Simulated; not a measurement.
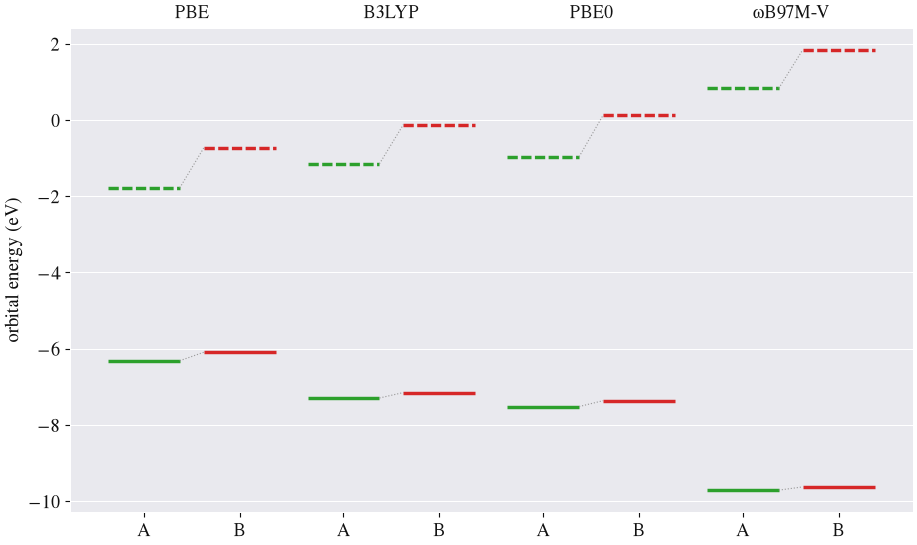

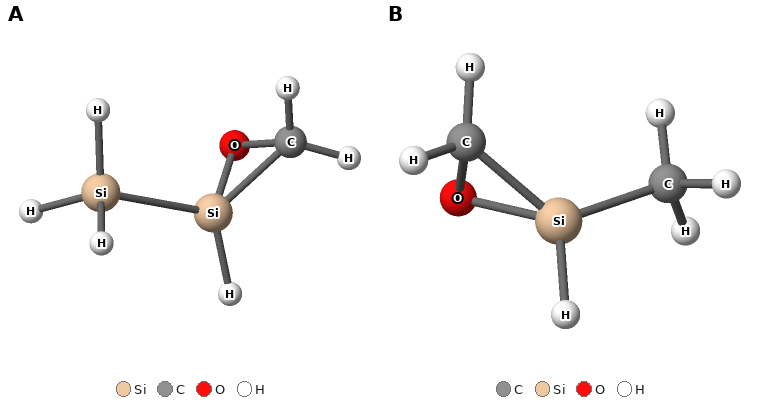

One change: A, CH₆OSi₂ (SMILES [SiH3][Si@@H]1CO1), becomes B, C₂H₆OSi (SMILES C[Si@H]1CO1). SiH₃ on Si is replaced by CH₃. HOMO (solid) and LUMO (dashed) computed in def2-TZVPP at PBE0-D4/def2-TZVP geometries, both minima by their frequencies, gas phase. Empty levels above zero depend strongly on the basis.

### What does the change do to HOMO and LUMO?

PBE: the HOMO rises by 0.22 eV, the LUMO rises by 1.05 eV, and the separation goes from 4.53 to 5.36 eV. B3LYP: the HOMO rises by 0.14 eV, the LUMO rises by 1.03 eV, and the separation goes from 6.14 to 7.03 eV. PBE0: the HOMO rises by 0.15 eV, the LUMO rises by 1.09 eV, and the separation goes from 6.55 to 7.49 eV. ωB97M-V: the HOMO rises by 0.09 eV, the LUMO rises by 1.01 eV, and the separation goes from 10.54 to 11.47 eV.

### Do the functionals agree on the effect?

They agree on the direction for both levels; the HOMO shift lies between 0.09 and 0.22 eV and the LUMO shift between 1.01 and 1.09 eV, while the separations themselves differ by up to 6.1 eV between functionals.
